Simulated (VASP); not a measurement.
## SnO2 (Cassiterite) with r2SCAN: from relaxation to properties

Aim: relax SnO2 (Cassiterite), then compute properties on the relaxed cell. The steps: first try, full relaxation (r2SCAN), second relaxation, density, ELF and potential (r2SCAN), bands along the symmetry lines (r2SCAN), total and projected DOS (r2SCAN), zone-centre phonons (r2SCAN), volume scan with r2SCAN, fit for r2SCAN and a single point (r2SCAN), changed input. The start is a cell from a database of measured crystal structures.

Program: VASP 6.6.1. Level of theory: r2SCAN; plane waves and PAW (Sn_d, O). Results are calculated unless marked as measured.

### 1. The starting structure

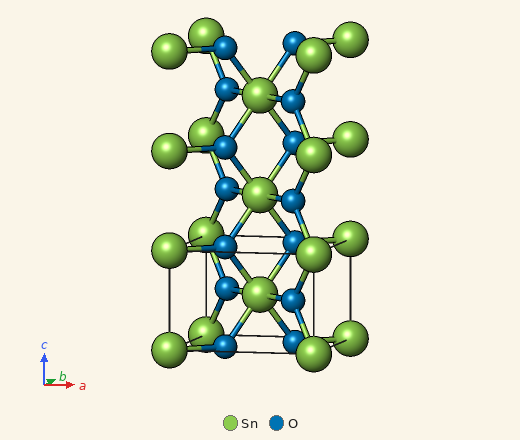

The starting structure, seen slightly off an axis (tin green, oxygen blue). 1×1×3 cells are drawn. Some periodic images of atoms are drawn too.

As a file:

```xyz
6
Lattice="4.7380 0.0000 0.0000 0.0000 4.7380 0.0000 0.0000 0.0000 3.1865" Properties=species:S:1:pos:R:3 pbc="T T T"
Sn    0.0000    0.0000    0.0000
Sn    2.3690    2.3690    1.5933
O     1.4550    1.4550    0.0000
O     0.9140    3.8240    1.5933
O     3.2830    3.2830    0.0000
O     3.8240    0.9140    1.5933
```

### 2. First try

This run is made with a changed input; what comes of it follows.

Input file INCAR:

```
SYSTEM = SnO2
PREC = Accurate
ENCUT = 520
EDIFF = 1E-06
NELM = 72
ISMEAR = 0
SIGMA = 0.05
LREAL = .FALSE.
ALGO = Normal
METAGGA = R2SCAN
LASPH = .TRUE.
NBANDS = 32
LORBIT = 11
LWAVE = .FALSE.
LCHARG = .FALSE.
KPAR = 4
IBRION = 2
NSW = 2
ISIF = 3
EDIFFG = -0.01
```

Input file POSCAR:

```
SnO2
1.0
    4.7380000000      0.0000000000      0.0000000000
    0.0000000000      4.7380000000      0.0000000000
    0.0000000000      0.0000000000      3.1865000000
Sn O
2 4
Direct
    0.0000000000      0.0000000000      0.0000000000
    0.5000000000      0.5000000000      0.5000000000
    0.3071000000      0.3071000000      0.0000000000
    0.1929000000      0.8071000000      0.5000000000
    0.6929000000      0.6929000000      0.0000000000
    0.8071000000      0.1929000000      0.5000000000
```

Input file KPOINTS:

```
Automatic mesh
0
Gamma
6 6 8
0 0 0
```

PAW data sets: Sn_d and O (PBE family, release 64).

On the command line:

```sh
> mpirun -np 4 vasp_std
```

The log of the run:

```text
[banner, memory and clock lines left out]
running    4 mpi-ranks, on    1 nodes
[...]
|                                                                             |
|               ----> ADVICE to this user running VASP <----                  |
|                                                                             |
|     You enforced a specific xc type in the INCAR file but a different       |
|     [... a line on the potential file left out ...]
|     I HOPE YOU KNOW WHAT YOU ARE DOING!                                     |
|                                                                             |

 LDA part: xc-table for (None), standard interpolation
 POSCAR, INCAR and KPOINTS ok, starting setup
[...]
entering main loop
       N       E                     dE             d eps       ncg     rms          rms(c)
DAV:   1     0.603790044151E+03    0.60379E+03   -0.26703E+04  3512   0.260E+03
DAV:   2    -0.546923370745E+01   -0.60926E+03   -0.58387E+03  3624   0.685E+02
DAV:   3    -0.987195024876E+02   -0.93250E+02   -0.91974E+02  3640   0.225E+02
DAV:   4    -0.103237110343E+03   -0.45176E+01   -0.44982E+01  3912   0.543E+01
[...]
DAV:  13    -0.846058557726E+02    0.25488E-04   -0.77569E-05  4608   0.978E-02    0.243E-02
DAV:  14    -0.846058476984E+02    0.80742E-05   -0.46825E-05  4128   0.547E-02    0.167E-03
DAV:  15    -0.846058486654E+02   -0.96702E-06   -0.35566E-06  3416   0.135E-02
   1 F= -.84605849E+02 E0= -.84605849E+02  d E =-.846058E+02
[...]
N       E                     dE             d eps       ncg     rms          rms(c)
DAV:   1    -0.853811096716E+02   -0.77526E+00   -0.25987E+01  4048   0.816E+01    0.619E+00
DAV:   2    -0.847374246145E+02    0.64369E+00   -0.19532E+00  4544   0.157E+01    0.231E+00
DAV:   3    -0.845968287975E+02    0.14060E+00   -0.28869E-01  4368   0.108E+01    0.666E-01
DAV:   4    -0.845805351145E+02    0.16294E-01   -0.52624E-02  4832   0.511E+00    0.160E-01
[...]
DAV:   8    -0.845804669445E+02   -0.10380E-04   -0.33119E-05  4936   0.990E-02    0.396E-03
DAV:   9    -0.845804682044E+02   -0.12599E-05   -0.50036E-06  3368   0.197E-02    0.252E-03
DAV:  10    -0.845804688653E+02   -0.66095E-06   -0.26587E-07  2192   0.646E-03
   2 F= -.84580469E+02 E0= -.84580469E+02  d E =0.253798E-01
 trial-energy change:    0.025380  1 .order    0.022171   -0.115126    0.159468
 step:   0.4024(harm=  0.4193)  dis= 0.00380  next Energy=   -84.628803 (dE=-0.230E-01)
```

The job ended after 1.9 min (4 MPI ranks of Intel Xeon Platinum 8259CL at 2.50GHz (Skylake/Cascade Lake), shared host; peak memory 0.94 GiB).

Lines that name or quote the potential files are left out of all logs, and their timing lines are given in words.

Parts of OUTCAR (step 2):

```text
 k-point     1 :       0.0000    0.0000    0.0000
  band No.  band energies     occupation
    ...
     22       3.9225      2.00000
     23       3.9225      2.00000
     24       4.4325      2.00000
     25       4.4325      2.00000
     26       5.1734      2.00000
     27       6.5233      0.00000
     28      11.6197      0.00000
     29      11.9609      0.00000
     30      11.9609      0.00000
     31      16.0949      0.00000
    ...

  Total       -2.4616724     -2.4616724     -3.8800807      0.0000000      0.0000000      0.0000000
  in kB      -52.5569320    -52.5569320    -82.8400797      0.0000000      0.0000000      0.0000000
  external PRESSURE =     -62.6513146 kB  Pullay stress =       0.0000000 kB

 POSITION                                       TOTAL-FORCE (eV/Angst)
 -----------------------------------------------------------------------------------
      0.00000      0.00000      3.25179         0.000000      0.000000     -0.000000
      2.40195      2.40195      1.62589         0.000000      0.000000     -0.000000
      1.46570      1.46570      0.00000         0.152054      0.152054     -0.000000
      0.93625      3.86766      1.62589        -0.152054      0.152054     -0.000000
      3.33820      3.33820      3.25179        -0.152054     -0.152054      0.000000
      3.86766      0.93625      1.62589         0.152054     -0.152054     -0.000000
 -----------------------------------------------------------------------------------
    total drift:                               -0.000000      0.000000      0.000000

  FREE ENERGIE OF THE ION-ELECTRON SYSTEM (eV)
  ---------------------------------------------------
  free  energy   TOTEN  =       -84.5804688653 eV

  energy  without entropy=      -84.5804688653  energy(sigma->0) =      -84.58046887

[... 19 further parts left out ...]
[key lines of the parts left out:]
E-fermi :   5.4666
```

The relaxation used up its NSW steps before forces and stress met EDIFFG.

The fault in the input: too few ionic steps (NSW = "2"). Raise NSW.

### 3. Full relaxation (r2SCAN)

Properties are meant for the cell that this level of theory prefers, so cell and atoms are relaxed first (ISIF = 3) until forces and stress are small; EDIFFG sets the threshold.

INCAR, as its differences from that of step 2:

```diff
@@ -4,3 +4,3 @@
 EDIFF = 1E-06
-NELM = 72
+NELM = 100
 ISMEAR = 0
@@ -17,3 +17,3 @@
 IBRION = 2
-NSW = 2
+NSW = 60
 ISIF = 3
```

POSCAR is that of step 2.

KPOINTS is that of step 2.

On the command line:

```sh
> mpirun -np 4 vasp_std
```

The log of the run:

```text
[banner, memory and clock lines left out]
running    4 mpi-ranks, on    1 nodes
 distrk:  each k-point on    1 cores,    4 groups
 distr:  one band on    1 cores,    1 groups

 POSCAR found type information on POSCAR SnO
 POSCAR found :  2 types and       6 ions
 [... a notice as in an earlier step ...]

 LDA part: xc-table for (None), standard interpolation
 POSCAR, INCAR and KPOINTS ok, starting setup
 FFT: planning ... GRIDC
 FFT: planning ... GRID_SOFT
 FFT: planning ... GRID
 WAVECAR not read
 entering main loop
       N       E                     dE             d eps       ncg     rms          rms(c)
[... 15 cycles as in an earlier step ...]
   1 F= -.84605849E+02 E0= -.84605849E+02  d E =-.846058E+02
 curvature:   0.00 expect dE= 0.000E+00 dE for cont linesearch  0.000E+00
 trial: gam= 0.00000 g(F)=  0.148E-01 g(S)=  0.100E+00 ort = 0.000E+00 (trialstep = 0.100E+01)
 search vector abs. value=  0.115E+00
 bond charge predicted
       N       E                     dE             d eps       ncg     rms          rms(c)
[... 10 cycles as in an earlier step ...]
   2 F= -.84580469E+02 E0= -.84580469E+02  d E =0.253798E-01
[...]
3 F= -.84628688E+02 E0= -.84628688E+02  d E =-.228391E-01
[...]
4 F= -.84628687E+02 E0= -.84628687E+02  d E =-.228378E-01
 curvature:  -0.20 expect dE=-0.171E-03 dE for cont linesearch -0.278E-05
 ZBRENT: accuracy reached
 trial: gam=-0.00356 g(F)=  0.704E-03 g(S)=  0.158E-03 ort = 0.127E-02 (trialstep = 0.879E+00)
 search vector abs. value=  0.854E-03
 bond charge predicted
       N       E                     dE             d eps       ncg     rms          rms(c)
DAV:   1    -0.846292414961E+02   -0.55533E-03   -0.14735E-01  3200   0.271E+00    0.150E-01
DAV:   2    -0.846292111468E+02    0.30349E-04   -0.38005E-03  4080   0.479E-01    0.747E-02
DAV:   3    -0.846291337408E+02    0.77406E-04   -0.12893E-04  4368   0.161E-01    0.316E-02
DAV:   4    -0.846291223246E+02    0.11416E-04   -0.29991E-05  5056   0.972E-02    0.589E-03
DAV:   5    -0.846291252285E+02   -0.29039E-05   -0.93412E-06  3432   0.262E-02    0.299E-03
DAV:   6    -0.846291266954E+02   -0.14669E-05   -0.29007E-07  2120   0.775E-03    0.115E-03
DAV:   7    -0.846291269041E+02   -0.20869E-06   -0.13231E-07  1896   0.529E-03
   5 F= -.84629127E+02 E0= -.84629127E+02  d E =-.440392E-03
 trial-energy change:   -0.000440  1 .order   -0.000437   -0.000754   -0.000120
 step:   1.0461(harm=  1.0461)  dis= 0.00212  next Energy=   -84.629135 (dE=-0.449E-03)
 reached required accuracy - stopping structural energy minimisation
```

Run time: 3.7 min. Hardware: 4 MPI ranks; peak memory 0.94 GiB; 15 min of CPU time.

Parts of OUTCAR (step 3):

```text
 Found     50 irreducible k-points:

   NELECT =      52.0000    total number of electrons

 E-fermi :   5.8199

 k-point     1 :       0.0000    0.0000    0.0000
  band No.  band energies     occupation
    ...
     22       4.2816      2.00000
     23       4.2816      2.00000
     24       4.7346      2.00000
     25       4.7346      2.00000
     26       5.5052      2.00000
     27       7.2391      0.00000
     28      12.2581      0.00000
     29      12.5169      0.00000
     30      12.5169      0.00000
     31      16.5908      0.00000
    ...

 k-point     2 :       0.1667    0.0000    0.0000
  band No.  band energies     occupation
    ...
     22       4.2317      2.00000
     23       4.2896      2.00000
     24       4.3087      2.00000
     25       4.7537      2.00000
     26       5.3707      2.00000
     27       7.9018      0.00000
     28      12.0170      0.00000
     29      12.6343      0.00000
     30      12.7660      0.00000
     31      16.8795      0.00000
    ...

  Total        0.0371683      0.0371683     -0.0288193      0.0000000      0.0000000      0.0000000
  in kB        0.8174019      0.8174019     -0.6337917      0.0000000      0.0000000      0.0000000
  external PRESSURE =       0.3336707 kB  Pullay stress =       0.0000000 kB

  energy-cutoff  :      520.00
  volume of cell :       72.85
      direct lattice vectors                 reciprocal lattice vectors
     4.764743569  0.000000000  0.000000000     0.209874883  0.000000000  0.000000000
    -0.000000000  4.764743569  0.000000000    -0.000000000  0.209874883  0.000000000
     0.000000000  0.000000000  3.208993606     0.000000000  0.000000000  0.311624180

 POSITION                                       TOTAL-FORCE (eV/Angst)
 -----------------------------------------------------------------------------------
      4.76474      0.00000      3.20899         0.000000      0.000000      0.000000
      2.38237      2.38237      1.60450         0.000000      0.000000      0.000000
      1.45765      1.45765      0.00000        -0.005582     -0.005582      0.000000
      0.92472      3.84002      1.60450         0.005582     -0.005582      0.000000
      3.30710      3.30710      3.20899         0.005582      0.005582      0.000000
      3.84002      0.92472      1.60450        -0.005582      0.005582      0.000000
 -----------------------------------------------------------------------------------
    total drift:                                0.000000      0.000000      0.000000

  FREE ENERGIE OF THE ION-ELECTRON SYSTEM (eV)
  ---------------------------------------------------
  free  energy   TOTEN  =       -84.6291269041 eV

  energy  without entropy=      -84.6291269041  energy(sigma->0) =      -84.62912690

 reached required accuracy - stopping structural energy minimisation

 total charge
# of ion       s       p       d       tot
------------------------------------------
    1        0.832   1.097  10.375  12.304
    2        0.832   1.097  10.375  12.304
    3        1.563   3.535   0.000   5.098
    4        1.563   3.535   0.000   5.098
    5        1.563   3.535   0.000   5.098
    6        1.563   3.535   0.000   5.098
--------------------------------------------------
tot          7.916  16.336  20.749  45.001

[... 8 parts as in an earlier step ...]

[... 5 further parts left out ...]
```

CONTCAR:

```
SnO2
   1.00000000000000
     4.7647435690758524    0.0000000000000000    0.0000000000000000
    -0.0000000000000000    4.7647435690758524    0.0000000000000000
     0.0000000000000000    0.0000000000000000    3.2089936057642787
  Sn              O
     2     4
Direct
     1.0000000000000000    0.0000000000000000    1.0000000000000000
     0.5000000000000000    0.5000000000000000    0.5000000000000000
     0.3059235932302498    0.3059235932302498    0.0000000000000000
     0.1940764067697502    0.8059235932302498    0.5000000000000000
     0.6940764067697502    0.6940764067697502    1.0000000000000000
     0.8059235932302498    0.1940764067697502    0.5000000000000000
```

The gap is read on the k-mesh alone, so it is an upper bound where the band edges lie off the mesh. The PAW data sets were made with PBE, which is usual practice but a small mismatch for other functionals. The run keeps the 16 symmetry operations of its start, so it cannot find a distortion of lower symmetry.

Step by step:

| step | energy less that of the first step (eV) | largest force (eV/Å) | pressure (GPa) | volume (Å³) |
| --- | --- | --- | --- | --- |
| 1 | 0.0000 | 0.2768 | 4.49 | 71.53 |
| 2 | 0.0254 | 0.2150 | -6.27 | 75.04 |
| 3 | -0.0228 | 0.0564 | -0.18 | 72.93 |
| 4 | -0.0228 | 0.0604 | -0.06 | 72.90 |
| 5 | -0.0233 | 0.0079 | 0.03 | 72.85 |

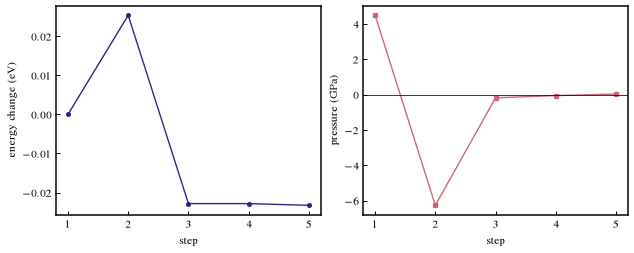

Energy and pressure along the relaxation.

| conventional cell, symmetrised | before | after | change |
| --- | --- | --- | --- |
| a (Å) | 4.738 | 4.765 | +0.6 % |
| b (Å) | 4.738 | 4.765 | +0.6 % |
| c (Å) | 3.187 | 3.209 | +0.7 % |
| volume (Å³/atom) | 11.92 | 12.14 | +1.8 % |

The relaxed structure:

```cif
data_structure
_symmetry_space_group_name_H-M 'P 1'
_symmetry_Int_Tables_number 1
_cell_length_a 4.7647
_cell_length_b 4.7647
_cell_length_c 3.2090
_cell_angle_alpha 90.000
_cell_angle_beta 90.000
_cell_angle_gamma 90.000
_cell_volume 72.85
loop_
_atom_site_label
_atom_site_type_symbol
_atom_site_fract_x
_atom_site_fract_y
_atom_site_fract_z
_atom_site_occupancy
Sn1 Sn 0.00000 0.00000 0.00000 1
Sn2 Sn 0.50000 0.50000 0.50000 1
O3 O 0.30592 0.30592 0.00000 1
O4 O 0.19408 0.80592 0.50000 1
O5 O 0.69408 0.69408 0.00000 1
O6 O 0.80592 0.19408 0.50000 1
```

This step gave:

| Property | Result |
| --- | --- |
| electrons | 52 |
| bands | 32 |
| irreducible k-points | 50 |
| symmetry operations | 16 |
| free energy (TOTEN) | -84.6291 eV |
| Fermi energy | 5.820 eV |
| pressure | 0.03337 GPa |
| metallic | no |
| valence top at k | 0, 0, 0 |
| conduction bottom at k | 0, 0, 0 |
| least direct gap at k | 0, 0, 0 |
| SCF cycles over all ionic steps | 45 |
| gap on the k-mesh | 1.734 eV |
| least direct gap on the k-mesh | 1.734 eV |

It ends with a largest force of 0.008 eV/Å and a pressure of 0.03 GPa. The volume lies +1.8 % from that of the database's start.

[end of part 1 of 5]

[Lines on the potential files, build, host, timing and source positions are cut from VASP's logs without a mark.]

[Logs are printed without paths, hosts, clocks, repeated set-up lines and the standing remarks that a program may print on its own settings, such as how far it seeks lower states.]

[Hosts, paths, dates, database ids (printed as entryN), source tags and the programs' standing remarks are cut or masked in the printed files.]

[A measured line is paired with the nearest computed mode of its activity, which favours agreement.]

[In band tables of VASP the shares of atoms and orbitals are scaled to a sum of 1 inside the atoms' spheres.]
